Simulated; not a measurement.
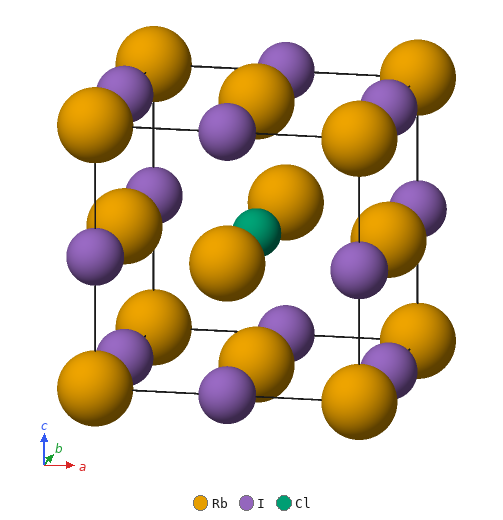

The figure gives a spheres-only picture of the atoms, viewed slightly off an axis. The box is the simulation cell; atoms on or close to its faces, edges and corners are drawn wherever they repeat.

```xyz
8
Lattice="7.1768 0.0000 0.0000 0.0000 7.1768 0.0000 0.0000 0.0000 7.1768" Properties=species:S:1:pos:R:3 pbc="T T T"
Rb    0.0000    0.0000    0.0000
Rb    3.5884    3.5884    0.0000
Rb    3.5884    0.0000    3.5884
Rb    0.0000    3.5884    3.5884
I     0.0000    3.5884    0.0000
I     0.0000    0.0000    3.5884
I     3.5884    0.0000    0.0000
Cl    3.5884    3.5884    3.5884
```

Level of theory and settings: DFT, PAW plane waves, PBE, a plane-wave cutoff of 420 eV, Brillouin-zone sampling on a 4×4×4 mesh, Methfessel-Paxton smearing of 0.034 eV, no spin polarisation.

**What are the atomic charges by Bader's partition?**

Rb +0.81 e; I -0.79 e; Cl -0.88 e.

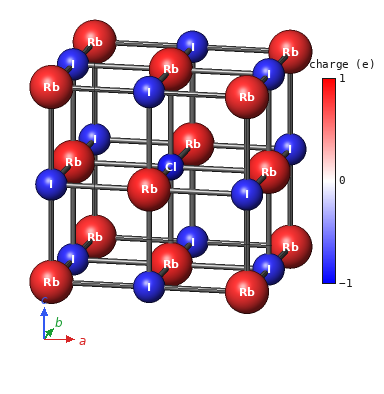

The atoms coloured by those charges.

Shown is a generated cell, made by putting these elements into a known structure type (the compound may or may not exist in this form), as it stood before any relaxation. It went into a calculation with the program.

Run time: the run behind this (8 atoms in its input) took 65 s on one thread (processor not recorded). The program was a development build.
